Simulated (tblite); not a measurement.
# Geometry relaxation, with input and output: C2H3F3 (part 1 of 2)

C2H3F3 (1,1,2-trifluoroethane), SMILES FCC(F)F, computed with GFN2-xTB geometry optimisation, gas phase (tblite 0.8.0).

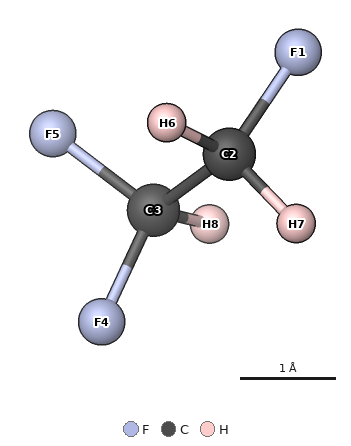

Figure 1. The starting structure (ball-and-stick view, seen at a tilt; atoms are numbered from 1 in the order of the input).

### The input
```
{"job": {"kind": "relax", "xc": "GFN2-xTB", "basis": "xTB"}, "charge": 0, "multiplicity": 1}
F      1.490700     0.568800    -0.801700
C      0.734700    -0.156400     0.061000
C     -0.711900     0.096800    -0.107700
F     -1.460000    -0.768300     0.593700
F     -1.048200     1.333900     0.372800
H      1.051900     0.103800     1.086000
H      0.977900    -1.214100    -0.097800
H     -1.017100     0.054300    -1.155500
```

The first line tells a small driver script what to run in tblite; the rest is the geometry in Å.

Hardware: 1 CPU thread, shared host.

Launched with:
```bash
OMP_NUM_THREADS=1 python <driver script> task.json out
```

### What the program printed
```
step      E/eV     max force
  0    -544.23360    1.843
  1    -544.28079    0.371
  2    -544.28676    0.285
  3    -544.29053    0.122
  4    -544.29153    0.091
  5    -544.29238    0.073
  6    -544.29278    0.063
  7    -544.29309    0.052
  8    -544.29341    0.061
  9    -544.29386    0.081
 10    -544.29433    0.087
 11    -544.29479    0.081
 12    -544.29527    0.076
 13    -544.29586    0.083
 14    -544.29650    0.078
 15    -544.29707    0.071
 16    -544.29757    0.078
 17    -544.29818    0.080
 18    -544.29912    0.103
 19    -544.30031    0.129
 20    -544.30131    0.126
 21    -544.30229    0.104
 22    -544.30341    0.092
 23    -544.30443    0.090
 24    -544.30533    0.090
 25    -544.30605    0.074
 26    -544.30662    0.052
 27    -544.30699    0.030
 28    -544.30703    0.043
 29    -544.30715    0.021
 30    -544.30718    0.018
 31    -544.30723    0.005
```

### Trajectory as extended XYZ (Å, eV, eV/Å), 32 frames, from step=0 to step=31
```
8
Properties=species:S:1:pos:R:3:forces:R:3 step=0 energy=-544.23360
F     1.4907    0.5688   -0.8017   -0.0620   0.1420  -0.2300
C     0.7347   -0.1564    0.0610    1.4380  -0.5830   0.9950
C    -0.7119    0.0968   -0.1077   -1.1120   0.9310  -0.1860
F    -1.4600   -0.7683    0.5937    0.0100  -0.3350   0.1480
F    -1.0482    1.3339    0.3728    0.0850  -0.2570  -0.1450
H     1.0519    0.1038    1.0860   -0.0360   0.1070  -0.1440
H     0.9779   -1.2141   -0.0978   -0.1380  -0.0520  -0.1350
H    -1.0171    0.0543   -1.1555   -0.1850   0.0480  -0.3030
8
Properties=species:S:1:pos:R:3:forces:R:3 step=1 energy=-544.28079
F     1.4898    0.5709   -0.8049   -0.0500   0.0110  -0.0510
C     0.7553   -0.1648    0.0752    0.1310  -0.0510   0.1130
C    -0.7278    0.1101   -0.1103    0.0380   0.1810   0.0370
F    -1.4599   -0.7731    0.5958   -0.0110  -0.1870   0.0520
F    -1.0469    1.3302    0.3707   -0.0520   0.0660  -0.0270
H     1.0514    0.1053    1.0839    0.1580   0.1820   0.2820
H     0.9759   -1.2148   -0.0997   -0.0280  -0.2570  -0.1180
H    -1.0197    0.0550   -1.1598   -0.1860   0.0550  -0.2880
8
Properties=species:S:1:pos:R:3:forces:R:3 step=2 energy=-544.28676
F     1.4889    0.5712   -0.8060   -0.0440  -0.0230  -0.0080
C     0.7590   -0.1663    0.0782    0.0040  -0.0140   0.0580
C    -0.7285    0.1141   -0.1100    0.0580  -0.0260  -0.0420
F    -1.4600   -0.7765    0.5968    0.0500  -0.0690  -0.0220
F    -1.0477    1.3310    0.3701   -0.0630   0.0900  -0.0030
H     1.0539    0.1083    1.0883    0.1480   0.1380   0.2010
H     0.9753   -1.2190   -0.1017   -0.0320  -0.1590  -0.0780
H    -1.0229    0.0560   -1.1648   -0.1220   0.0630  -0.1050
8
Properties=species:S:1:pos:R:3:forces:R:3 step=3 energy=-544.29053
F     1.4874    0.5709   -0.8069   -0.0320  -0.0560   0.0350
C     0.7621   -0.1678    0.0819   -0.0580  -0.0010   0.0340
C    -0.7285    0.1158   -0.1112    0.0400  -0.0850  -0.0290
F    -1.4587   -0.7799    0.5967    0.0840   0.0230  -0.0810
F    -1.0495    1.3334    0.3697   -0.0410   0.0060  -0.0240
H     1.0588    0.1132    1.0951    0.0990   0.0610   0.0380
H     0.9741   -1.2248   -0.1047   -0.0390  -0.0100  -0.0150
H    -1.0275    0.0581   -1.1697   -0.0530   0.0620   0.0410
8
Properties=species:S:1:pos:R:3:forces:R:3 step=4 energy=-544.29153
F     1.4864    0.5699   -0.8066   -0.0190  -0.0550   0.0350
C     0.7624   -0.1684    0.0838   -0.0410   0.0010   0.0290
C    -0.7280    0.1153   -0.1119    0.0260  -0.0420  -0.0190
F    -1.4570   -0.7807    0.5954    0.0600   0.0120  -0.0680
F    -1.0507    1.3340    0.3690   -0.0280  -0.0290  -0.0300
H     1.0618    0.1157    1.0976    0.0670   0.0270  -0.0250
H     0.9730   -1.2267   -0.1058   -0.0400   0.0340   0.0140
H    -1.0298    0.0597   -1.1706   -0.0250   0.0530   0.0620
8
Properties=species:S:1:pos:R:3:forces:R:3 step=5 energy=-544.29238
F     1.4851    0.5678   -0.8056    0.0060  -0.0390   0.0150
C     0.7620   -0.1690    0.0861   -0.0060   0.0060   0.0140
C    -0.7270    0.1145   -0.1128    0.0060   0.0160   0.0020
F    -1.4544   -0.7813    0.5930    0.0160  -0.0250  -0.0340
F    -1.0523    1.3338    0.3678   -0.0170  -0.0390  -0.0210
H     1.0658    0.1184    1.0992    0.0300  -0.0030  -0.0610
H     0.9712   -1.2276   -0.1065   -0.0380   0.0480   0.0400
H    -1.0324    0.0623   -1.1703    0.0030   0.0360   0.0450
8
Properties=species:S:1:pos:R:3:forces:R:3 step=6 energy=-544.29278
F     1.4847    0.5661   -0.8049    0.0250  -0.0210  -0.0090
C     0.7615   -0.1690    0.0873    0.0110   0.0120  -0.0020
C    -0.7263    0.1143   -0.1131   -0.0080   0.0310   0.0140
F    -1.4528   -0.7821    0.5912   -0.0090  -0.0460  -0.0120
F    -1.0534    1.3330    0.3668   -0.0170  -0.0200  -0.0020
H     1.0683    0.1197    1.0989    0.0150  -0.0080  -0.0500
H     0.9697   -1.2272   -0.1060   -0.0320   0.0280   0.0470
H    -1.0335    0.0642   -1.1694    0.0150   0.0230   0.0140
8
Properties=species:S:1:pos:R:3:forces:R:3 step=7 energy=-544.29309
F     1.4849    0.5645   -0.8045    0.0380  -0.0060  -0.0310
C     0.7612   -0.1688    0.0880    0.0160   0.0180  -0.0170
C    -0.7259    0.1145   -0.1131   -0.0180   0.0240   0.0180
F    -1.4518   -0.7836    0.5896   -0.0170  -0.0490  -0.0020
F    -1.0546    1.3322    0.3662   -0.0220   0.0050   0.0210
H     1.0705    0.1204    1.0978    0.0080  -0.0030  -0.0210
H     0.9679   -1.2264   -0.1047   -0.0250  -0.0020   0.0440
H    -1.0340    0.0660   -1.1684    0.0200   0.0120  -0.0140
8
Properties=species:S:1:pos:R:3:forces:R:3 step=8 energy=-544.29341
F     1.4859    0.5627   -0.8048    0.0400   0.0020  -0.0460
C     0.7611   -0.1681    0.0884    0.0120   0.0200  -0.0260
C    -0.7258    0.1150   -0.1128   -0.0210   0.0090   0.0140
F    -1.4511   -0.7859    0.5878   -0.0150  -0.0350   0.0000
F    -1.0563    1.3315    0.3660   -0.0270   0.0230   0.0450
H     1.0729    0.1212    1.0963    0.0040   0.0070   0.0100
H     0.9656   -1.2256   -0.1025   -0.0170  -0.0280   0.0350
H    -1.0341    0.0681   -1.1675    0.0230   0.0020  -0.0320
8
Properties=species:S:1:pos:R:3:forces:R:3 step=9 energy=-544.29386
F     1.4880    0.5600   -0.8062    0.0300   0.0010  -0.0550
C     0.7612   -0.1668    0.0884    0.0050   0.0170  -0.0280
C    -0.7261    0.1158   -0.1121   -0.0160  -0.0080   0.0010
F    -1.4502   -0.7898    0.5852   -0.0020  -0.0040  -0.0050
F    -1.0594    1.3309    0.3667   -0.0320   0.0280   0.0690
H     1.0765    0.1225    1.0944   -0.0030   0.0220   0.0380
H     0.9619   -1.2251   -0.0986   -0.0060  -0.0470   0.0200
H    -1.0338    0.0713   -1.1669    0.0250  -0.0080  -0.0420
8
Properties=species:S:1:pos:R:3:forces:R:3 step=10 energy=-544.29433
F     1.4910    0.5568   -0.8087    0.0060  -0.0130  -0.0490
C     0.7615   -0.1650    0.0881   -0.0030   0.0060  -0.0180
C    -0.7268    0.1169   -0.1113   -0.0010  -0.0120  -0.0130
F    -1.4491   -0.7944    0.5820    0.0130   0.0320  -0.0140
F    -1.0636    1.3306    0.3687   -0.0310   0.0090   0.0810
H     1.0806    0.1244    1.0927   -0.0140   0.0340   0.0440
H     0.9575   -1.2252   -0.0938    0.0050  -0.0440   0.0050
H    -1.0330    0.0748   -1.1670    0.0250  -0.0130  -0.0360
8
Properties=species:S:1:pos:R:3:forces:R:3 step=11 energy=-544.29479
F     1.4939    0.5534   -0.8120   -0.0210  -0.0320  -0.0320
C     0.7620   -0.1633    0.0877   -0.0060  -0.0070   0.0010
C    -0.7275    0.1180   -0.1108    0.0180  -0.0040  -0.0230
F    -1.4479   -0.7982    0.5788    0.0220   0.0550  -0.0210
F    -1.0681    1.3301    0.3722   -0.0210  -0.0230   0.0750
H     1.0842    0.1268    1.0917   -0.0270   0.0400   0.0250
H     0.9533   -1.2260   -0.0890    0.0120  -0.0200  -0.0060
H    -1.0317    0.0779   -1.1677    0.0230  -0.0090  -0.0200
8
Properties=species:S:1:pos:R:3:forces:R:3 step=12 energy=-544.29527
F     1.4964    0.5495   -0.8160   -0.0440  -0.0500  -0.0100
C     0.7625   -0.1618    0.0872   -0.0050  -0.0190   0.0210
C    -0.7279    0.1193   -0.1107    0.0320   0.0110  -0.0230
F    -1.4465   -0.8011    0.5753    0.0220   0.0570  -0.0240
F    -1.0729    1.3292    0.3772   -0.0050  -0.0540   0.0530
H     1.0870    0.1300    1.0911   -0.0370   0.0410  -0.0050
H     0.9495   -1.2272   -0.0843    0.0170   0.0120  -0.0110
H    -1.0299    0.0808   -1.1688    0.0200   0.0020   0.0000
8
Properties=species:S:1:pos:R:3:forces:R:3 step=13 energy=-544.29586
F     1.4985    0.5439   -0.8211   -0.0570  -0.0600   0.0090
C     0.7630   -0.1603    0.0870   -0.0030  -0.0260   0.0340
C    -0.7278    0.1211   -0.1111    0.0360   0.0220  -0.0140
F    -1.4445   -0.8032    0.5707    0.0100   0.0350  -0.0220
F    -1.0787    1.3271    0.3843    0.0200  -0.0720   0.0200
H     1.0894    0.1346    1.0904   -0.0430   0.0390  -0.0370
H     0.9454   -1.2284   -0.0790    0.0210   0.0420  -0.0110
H    -1.0273    0.0841   -1.1704    0.0160   0.0200   0.0190
8
Properties=species:S:1:pos:R:3:forces:R:3 step=14 energy=-544.29650
F     1.4997    0.5367   -0.8265   -0.0530  -0.0550   0.0160
C     0.7634   -0.1591    0.0873   -0.0010  -0.0240   0.0340
C    -0.7269    0.1231   -0.1116    0.0240   0.0190   0.0030
F    -1.4421   -0.8049    0.5654   -0.0110  -0.0060  -0.0140
F    -1.0845    1.3236    0.3927    0.0450  -0.0620  -0.0120
H     1.0912    0.1404    1.0892   -0.0410   0.0360  -0.0520
H     0.9415   -1.2291   -0.0736    0.0250   0.0520  -0.0040
H    -1.0241    0.0881   -1.1719    0.0120   0.0410   0.0280
8
Properties=species:S:1:pos:R:3:forces:R:3 step=15 energy=-544.29707
F     1.4998    0.5292   -0.8312   -0.0340  -0.0330   0.0060
C     0.7634   -0.1584    0.0880   -0.0010  -0.0150   0.0190
C    -0.7256    0.1249   -0.1120   -0.0010  -0.0010   0.0180
F    -1.4401   -0.8066    0.5602   -0.0310  -0.0460  -0.0080
F    -1.0890    1.3196    0.4000    0.0610  -0.0250  -0.0250
H     1.0922    0.1465    1.0874   -0.0310   0.0350  -0.0400
H     0.9384   -1.2290   -0.0687    0.0280   0.0330   0.0060
H    -1.0210    0.0925   -1.1727    0.0090   0.0530   0.0230
8
Properties=species:S:1:pos:R:3:forces:R:3 step=16 energy=-544.29757
F     1.4995    0.5218   -0.8353   -0.0130  -0.0060  -0.0130
C     0.7633   -0.1579    0.0889   -0.0040  -0.0060  -0.0010
C    -0.7245    0.1261   -0.1120   -0.0240  -0.0290   0.0250
F    -1.4387   -0.8092    0.5551   -0.0420  -0.0650  -0.0060
F    -1.0921    1.3158    0.4060    0.0640   0.0160  -0.0200
H     1.0930    0.1527    1.0851   -0.0190   0.0360  -0.0110
H     0.9359   -1.2284   -0.0640    0.0320  -0.0010   0.0170
H    -1.0182    0.0978   -1.1728    0.0050   0.0540   0.0100
8
Properties=species:S:1:pos:R:3:forces:R:3 step=17 energy=-544.29818
F     1.4992    0.5123   -0.8408    0.0040   0.0230  -0.0320
C     0.7629   -0.1572    0.0900   -0.0060   0.0020  -0.0230
C    -0.7237    0.1271   -0.1115   -0.0420  -0.0550   0.0230
F    -1.4377   -0.8141    0.5483   -0.0470  -0.0640  -0.0110
F    -1.0951    1.3114    0.4131    0.0590   0.0520  -0.0030
H     1.0941    0.1612    1.0819   -0.0050   0.0360   0.0210
H     0.9329   -1.2277   -0.0573    0.0380  -0.0400   0.0300
H    -1.0147    0.1058   -1.1728   -0.0020   0.0460  -0.0040
8
Properties=species:S:1:pos:R:3:forces:R:3 step=18 energy=-544.29912
F     1.4988    0.4969   -0.8506    0.0110   0.0520  -0.0430
C     0.7625   -0.1560    0.0913   -0.0030   0.0070  -0.0420
C    -0.7232    0.1279   -0.1103   -0.0510  -0.0730   0.0100
F    -1.4368   -0.8235    0.5367   -0.0460  -0.0400  -0.0260
F    -1.0991    1.3050    0.4251    0.0480   0.0730   0.0200
H     1.0959    0.1760    1.0770    0.0130   0.0310   0.0460
H     0.9288   -1.2274   -0.0455    0.0450  -0.0780   0.0510
H    -1.0088    0.1198   -1.1728   -0.0180   0.0280  -0.0150
```

The GFN2-xTB geometry optimisation behind this (8 atoms in its input) took 0.12 s of wall time on one thread of Arm Neoverse V1. The machine was shared with other jobs.
